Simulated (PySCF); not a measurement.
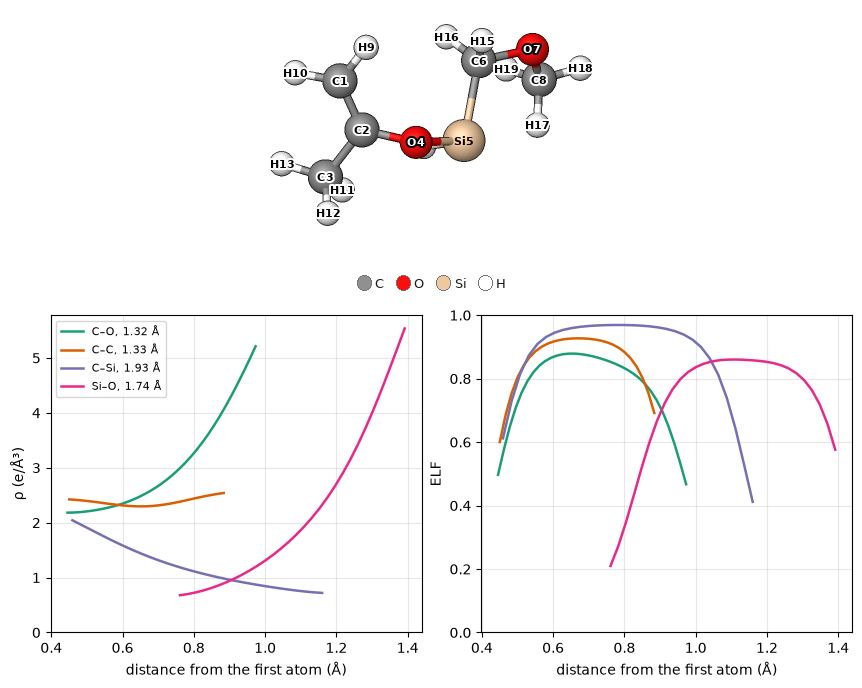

Figure. C$_{5}$H$_{11}$O$_{2}$Si (SMILES C=C(C)O[SiH-]COC) (charge −1). Total electron density and electron localisation function along straight lines between neighbouring atoms. The curves leave out the atomic cores. The structure is drawn too.

Geometry: GFN2-xTB.

Theory: PBE0/pcSseg-1, SCF density, gas phase, non-relativistic in PySCF 2.14.0.

```yaml
atoms:
  - { symbol: C, position_ang: [-2.3643, 1.2284, 0.2188] }
  - { symbol: C, position_ang: [-2.0005, -0.0449, 0.3801] }
  - { symbol: C, position_ang: [-2.6506, -1.1572, -0.4129] }
  - { symbol: O, position_ang: [-1.0947, -0.4478, 1.2510] }
  - { symbol: Si, position_ang: [0.5533, -0.8579, 0.8752] }
  - { symbol: C, position_ang: [1.3725, 0.8824, 0.6819] }
  - { symbol: O, position_ang: [2.7958, 0.8452, 0.9119] }
  - { symbol: C, position_ang: [3.4132, -0.1533, 0.1698] }
  - { symbol: H, position_ang: [-1.8941, 2.0180, 0.7802] }
  - { symbol: H, position_ang: [-3.1302, 1.5148, -0.4847] }
  - { symbol: H, position_ang: [-1.8682, -1.7367, -0.9004] }
  - { symbol: H, position_ang: [-3.1819, -1.8260, 0.2657] }
  - { symbol: H, position_ang: [-3.3440, -0.7691, -1.1567] }
  - { symbol: H, position_ang: [0.4142, -1.1822, -0.6097] }
  - { symbol: H, position_ang: [1.0009, 1.5761, 1.4434] }
  - { symbol: H, position_ang: [1.2123, 1.3691, -0.3048] }
  - { symbol: H, position_ang: [3.0157, -1.1395, 0.4414] }
  - { symbol: H, position_ang: [4.4840, -0.1026, 0.3837] }
  - { symbol: H, position_ang: [3.2569, -0.0074, -0.9110] }
```

### What can be read from the curves?

C–O (1.32 Å): ρ at the midpoint is about 2.5 e/Å³; the ELF peaks at about 0.90 between the atoms, as expected for a polar covalent bond.
C–C (1.33 Å): ρ is about 2.3 e/Å³ halfway; the ELF peaks at about 0.95 between the atoms: a short, multiple covalent bond.
C–Si (1.93 Å): ρ is about 0.88 e/Å³ halfway; the ELF peaks at about 0.95 between the atoms (a covalent bond).
Si–O (1.74 Å): the density is about 0.86 e/Å³ at the midpoint; the ELF peaks at about 0.85 between the atoms (a shared but strongly polarised pair).

Timing: the PBE0/pcSseg-1 NMR shielding run behind this (19 atoms in its input) took 36 s (wall time) on one thread of AMD EPYC 7R43, with a peak memory of 0.94 GiB. The host was shared, so the time is rough.
